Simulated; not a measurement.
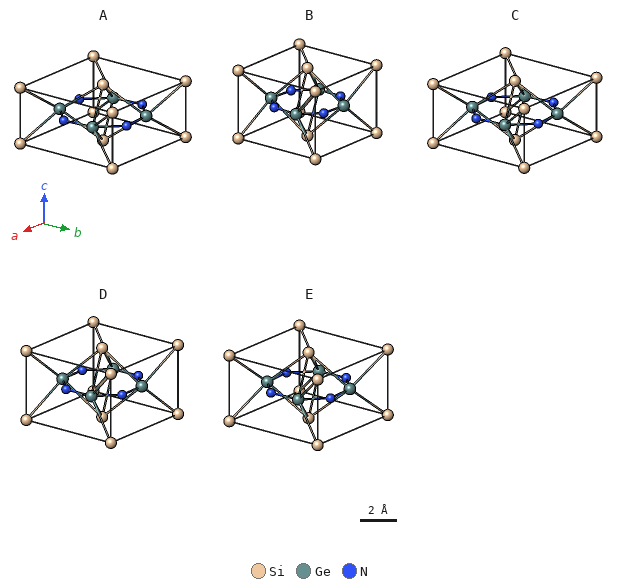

5 geometries from one relaxation of crystalline SiGe2N2 (built on the LaB2C2 type) (coarse preliminary run), in shuffled order. A ball-and-stick model of the cell of the calculation, seen from a free direction.

Case: LaB2C2 type (P4/mbm, No. 127).

These are results of DFT PBE, scalar-relativistic, plane waves, PAW, not measurements. Settings: plane-wave cutoff 420 eV; k-point mesh 4 × 4 × 4; occupations gaussian; smearing width 0.1 eV; no spin polarisation; cell and atoms relaxed; force threshold 0.04 eV/Å; at most 70 steps.

Question: Put them in the order of the run, from the start to the converged end.

Answer: B, D, E, C, A. They are steps 0, 2, 3, 5, 11, at +1657 meV per atom, +346 meV per atom, +130 meV per atom, +57.5 meV per atom relative to the last. After 9 accepted moves (11 points after the start) the energy has fallen by 1657 meV per atom. The largest force component goes from 3.2 to 0.026 eV/Å. The pressure goes from 91.82 to 0.12 GPa. The SCF was repeated twice at an unchanged geometry on a basis and grid sized afresh for the cell, which shifted the energy by 44.8 meV per atom at most. The largest moves relative to the cell, 0.23 Å, are those of N atoms. By element the largest moves are N 0.23 Å, Ge 0.19 Å. Si stays in place. The drawn cell changes as follows: a = b 5.497 → 6.583 Å (+19.8 %), c 4.028 → 3.321 Å (−17.6 %); the volume changes by +18.3 %. Near-neighbour distances that change, for instance: Ge–Ge 2.156 → 2.957 Å, Ge–N 1.564 → 1.912 Å, Ge–N 1.647 → 1.946 Å, Ge–Si 2.929 → 2.982 Å. Among the angles between lasting bonds that change: N–Ge–N 98.2° → 81.1°, Ge–N–Ge 81.8° → 98.9°, N–Ge–N 130.9° → 139.4°. The space group stays P4/mbm (No. 127).

Limits of the set-up: the k-point mesh may be coarse for a cell with partly filled bands.

Timing: the PBE cell relaxation behind this (10 atoms in its input) took 2 min (wall time) on one thread of Arm Neoverse V2, with a peak memory of 0.44 GiB. Command: `dft run input.yaml --threads 1 --pin off --max-ram 2560MiB --backend cpu --events-out ev --progress --plain --runs-dir out`. The host was shared, and the program was a development build.
